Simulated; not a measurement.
Consider Cs2TcCl6 (started from the K2PtCl6 type) (Fm-3m).

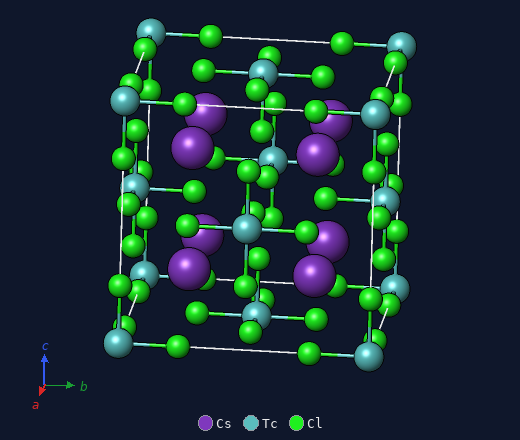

The structure (caesium purple, technetium teal, chlorine green). Some periodic images of atoms are drawn too.

The structure was built from a prototype and need not be the compound's stable phase.

It takes space group Fm-3m (No. 225, cubic). The conventional cell has a = 9.758 Å, b = 9.758 Å, c = 9.758 Å, α = 90.00°, β = 90.00°, γ = 90.00°. Nearest to Cs lie 12 Cl at 3.45 Å. Nearest to Tc lie 6 Cl at 2.32 Å. Cl has 1 Tc at 2.32 Å and 4 Cs at 3.45 Å nearest. Farther neighbours and most contacts between anions are not listed.

```
Cs Tc Cl
1.0
     0.00000    4.87891    4.87891
     4.87891    0.00000    4.87891
     4.87891    4.87891    0.00000
Cs Tc Cl
2 1 6
Cartesian
  2.4395 2.4395 2.4395
  7.3184 7.3184 7.3184
  0.0000 0.0000 0.0000
  4.8789 4.8789 2.3220
  4.8789 4.8789 7.4358
  4.8789 2.3220 4.8789
  4.8789 7.4358 4.8789
  2.3220 4.8789 4.8789
  7.4358 4.8789 4.8789
```

The structure was relaxed with LDA. The structure type comes from a generator and need not be one that this composition takes. The structure was generated from a model, not taken from a measurement. The runs that relaxed it are not among those shown. The program's search for lower electronic states was switched off, so nothing shows that the state found is the lowest. Spin-orbit coupling is left out unless a run names it. PAW set soft_2, made with PBE.

A constrained-RPA run (non-magnetic LDA; Tc t2g + anion p, bands v20 to c1, 2×2×2 mesh, medium accuracy) builds 21 functions on bands 5.9 eV wide, with 39.0 electrons in the window. The bare on-site interaction is 14.6 eV and the bare J 0.58 eV.

What U and J survive the screening?

On the Tc t2g shell, U = 4.67 eV (32 % of the bare value), U′ = 3.79 eV, J = 0.43 eV.

The parent state is non-magnetic and the interaction static (zero frequency); U depends on the window and the orbitals, so it belongs to this model alone. A window that holds the anion p bands defines a model with explicit ligands; its U belongs to that model and is not the U of DFT+U. Coarse meshes can leave U off its limit, most where the target bands are metallic.

The run (SCF and constrained RPA, LDA, Cs2TcCl6, 9 atoms, k-mesh 4×4×4, cutoff 500 eV, screening k-mesh 2×2×2) took 2.2 min on 4 threads of Arm Neoverse V2, shared host.

[Paths, hosts, dates, memory and timing lines, banners, echoed tables and standing remarks are left out of the program output.]

[Logs are printed without paths, hosts, clocks, repeated set-up lines and the standing remarks that a program may print on its own settings, such as how far it seeks lower states.]

[Runs of the session that timed out or met a known fault of the program may be left out.]

[Hosts, paths, dates, database ids (printed as entryN), source tags and the programs' standing remarks are cut or masked in the printed files.]
